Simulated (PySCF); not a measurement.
# C3H5Cl (SMILES C/C=C/Cl): levels of theory compared

Aim: a comparison of 6 runs (HF/STO-3G, HF/3-21G, B3LYP/6-31G*, wB97M-V/cc-pVDZ, wB97X/cc-pVDZ, SCS-MP2/cc-pVDZ) of C3H5Cl. The job is set up through a Python script.

Program for the calculation: PySCF 2.14.0.

2 further runs of the same task are left out: 1 that didn't finish, 1 set aside as unsound or not needed.

**1. The structure to begin with**

The species is C3H5Cl (9 atoms), meant as a singlet with charge 0. SMILES: `C/C=C/Cl`. The C2–C3 distance was set to 2.910 Å, away from the relaxed value. At this shape a bond of the SMILES string is far longer than usual.

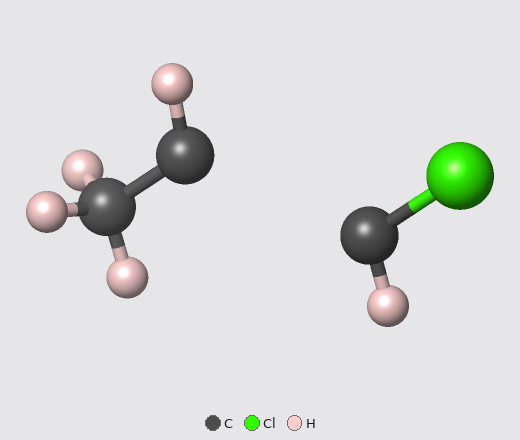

Viewed from a chosen angle; carbon dark grey, chlorine green, hydrogen pink.

**2. A single-point energy at HF/STO-3G (run 1)**

run.py reads:

```python
from pyscf import gto, scf

system = gto.M(
    atom=[
    ('C', (0.595531, 1.777162, -1.844744)),
    ('C', (0.501061, 0.300762, -1.674174)),
    ('C', (-0.271700, -0.974230, 0.824660)),
    ('Cl', (-0.380880, -2.682470, 1.023190)),
    ('H', (-0.077979, 2.122062, -2.635174)),
    ('H', (0.341011, 2.306452, -0.924854)),
    ('H', (1.607301, 2.071482, -2.139794)),
    ('H', (0.734431, -0.324478, -2.531364)),
    ('H', (-0.519780, -0.424080, 1.724330)),
],
    verbose=4,
    max_memory=1860,
    basis='sto-3g',
    charge=0,
)

mf = scf.RHF(system)
mf.conv_tol = 1e-10
mf.kernel()
if not mf.converged:
    mf = mf.newton().run(mf.mo_coeff, mf.mo_occ)

e_tot = mf.e_tot
print('E(%s) = %.9f' % ('HF', e_tot))
```

On the command line:

```bash
$ OMP_NUM_THREADS=1 python run.py
```

Log:

```text
PySCF version 2.14.0

[... 63 lines left out ...]
converged SCF energy = -569.340557805362
E(HF) = -569.340557805
```

Wall time 0.65 s (1 thread of Arm Neoverse V2, shared host); peak memory 0.097 GiB.

**3. A single-point energy at HF/3-21G (run 2)**

input.py reads:

```python
from pyscf import gto, scf

mol = gto.M(
    atom='''
C    0.595531   1.777162  -1.844744
C    0.501061   0.300762  -1.674174
C   -0.271700  -0.974230   0.824660
Cl  -0.380880  -2.682470   1.023190
H   -0.077979   2.122062  -2.635174
H    0.341011   2.306452  -0.924854
H    1.607301   2.071482  -2.139794
H    0.734431  -0.324478  -2.531364
H   -0.519780  -0.424080   1.724330
''',
    basis='3-21g',
    spin=0,
    verbose=3,
    max_memory=1860,
)

mf = scf.RHF(mol)
mf.conv_tol = 1e-10
mf.kernel()
if not mf.converged:
    mf = mf.newton().run(mf.mo_coeff, mf.mo_occ)

energy = mf.e_tot
print('E = %.10f Eh' % energy)
```

On the command line:

```bash
$ OMP_NUM_THREADS=1 python input.py
```

Log:

```text
converged SCF energy = -572.828078081499
E = -572.8280780815 Eh
```

It took 0.67 s on 1 thread of Arm Neoverse V2, shared host; peak memory 0.1 GiB.

**4. The energy at B3LYP/6-31G(d) (spherical functions) (run 3)**

calc.py reads:

```python
from pyscf import gto, dft

mol = gto.M(
    atom='''
C      0.595531     1.777162    -1.844744
C      0.501061     0.300762    -1.674174
C     -0.271700    -0.974230     0.824660
Cl    -0.380880    -2.682470     1.023190
H     -0.077979     2.122062    -2.635174
H      0.341011     2.306452    -0.924854
H      1.607301     2.071482    -2.139794
H      0.734431    -0.324478    -2.531364
H     -0.519780    -0.424080     1.724330
''',
    max_memory=1860,
    spin=0,
    verbose=3,
    basis='6-31g*',
)

calc0 = dft.RKS(mol)
calc0.xc = 'b3lyp'
calc0.grids.level = 5
calc0.conv_tol = 1e-10
calc0.kernel()
if not calc0.converged:
    calc0 = calc0.newton().run(calc0.mo_coeff, calc0.mo_occ)

etot = calc0.e_tot
print(f'total energy: {etot:.8f} hartree')
```

On the command line:

```bash
$ OMP_NUM_THREADS=1 python calc.py
```

Log:

```text
converged SCF energy = -577.184690402032
total energy: -577.18469040 hartree
```

It took 14 s on 1 thread of Arm Neoverse V2, shared host; peak memory 0.36 GiB.

Runs 4 to 5 aren't shown in full; the table further down has their settings and results.

**5. The energy at SCS-MP2/cc-pVDZ (run 6)**

run.py reads:

```python
from pyscf import gto, scf, mp

mol = gto.M(
    atom='''
C      0.595531     1.777162    -1.844744
C      0.501061     0.300762    -1.674174
C     -0.271700    -0.974230     0.824660
Cl    -0.380880    -2.682470     1.023190
H     -0.077979     2.122062    -2.635174
H      0.341011     2.306452    -0.924854
H      1.607301     2.071482    -2.139794
H      0.734431    -0.324478    -2.531364
H     -0.519780    -0.424080     1.724330
''',
    charge=0,
    max_memory=1860,
    basis='cc-pvdz',
    verbose=4,
)

myscf = scf.RHF(mol)
myscf.conv_tol = 1e-10
myscf.kernel()
if not myscf.converged:
    myscf = myscf.newton().run(myscf.mo_coeff, myscf.mo_occ)

pt = mp.MP2(myscf, frozen=8).run()
etot = myscf.e_tot + 1.2 * pt.e_corr_os + pt.e_corr_ss / 3
print('E = %.10f Eh' % etot)
```

On the command line:

```bash
$ OMP_NUM_THREADS=1 python run.py
```

Log:

```text
PySCF version 2.14.0

[... 67 lines left out ...]
converged SCF energy = -575.724683144879
[... 1 line left out ...]
******** <class 'pyscf.mp.mp2.RMP2'> ********
nocc = 12, nmo = 77
frozen orbitals 8
E(RMP2) = -576.226047853771  E_corr = -0.501364708892465
E(SCS-RMP2) = -576.229859452556  E_corr = -0.505176307676655
E_corr(same-spin) = -0.111301549608811
E_corr(oppo-spin) = -0.390063159283653
E = -576.2298594526 Eh
```

Run time: 1.8 s. Hardware: 1 thread of Arm Neoverse V2, shared host; peak memory 0.19 GiB.

**6. Overview of the runs**

| run | level | integration grid | nlc grid | energy (Eh) | dipole moment (D) of the reference | HOMO energy (eV) | LUMO energy (eV) | wall time |
| --- | --- | --- | --- | --- | --- | --- | --- | --- |
| 1 | HF/STO-3G | – | – | -569.340558 | 2.04 | -6.03 | 5.42 | 0.65 s |
| 2 | HF/3-21G | – | – | -572.828078 | 2.12 | -7.47 | 2.00 | 0.67 s |
| 3 | B3LYP/6-31G* (spherical functions) | 5 | – | -577.184690 | 1.43 | -3.93 | -2.63 | 14 s |
| 4 | wB97M-V/cc-pVDZ | 5 | 1 | -577.115987 | 1.35 | -6.67 | -0.16 | 96 s |
| 5 | wB97X/cc-pVDZ | 5 | – | -577.167216 | 1.45 | -6.81 | -0.12 | 26 s |
| 6 | SCS-MP2/cc-pVDZ | – | – | -576.229859 | 1.69 | -7.77 | 1.90 | 1.8 s |

**7. Outcome**

```
                                          quantity          value
                               run 6: total energy  -576.22986 Eh
       run 6: dipole moment (Hartree–Fock density)         1.69 D
        run 6: HOMO energy (Hartree–Fock orbitals)       -7.77 eV
        run 6: LUMO energy (Hartree–Fock orbitals)        1.90 eV
      run 6: HOMO–LUMO gap (Hartree–Fock orbitals)        9.67 eV
run 6: correlation energy (8 core orbitals frozen)     -505.2 mEh
```

In words: Over runs 1, 2, 3, 4, 5 the dipole moment (its size) runs from 1.35 D (wB97M-V/cc-pVDZ) to 2.12 D (HF/3-21G). The two ends differ in method and basis. Over runs 1, 2, 3, 4, 5 the HOMO–LUMO gap runs from 1.30 eV (B3LYP/6-31G*) to 11.45 eV (HF/STO-3G). Totals of different functionals can't be ranked against each other. In run 1 the basis is minimal, so the values are rough. In runs 1, 2, 3, 4, 5, 6 a closed-shell determinant meets a far-stretched bond, which it describes badly. All runs together took 2.3 min, the longest 96 s.
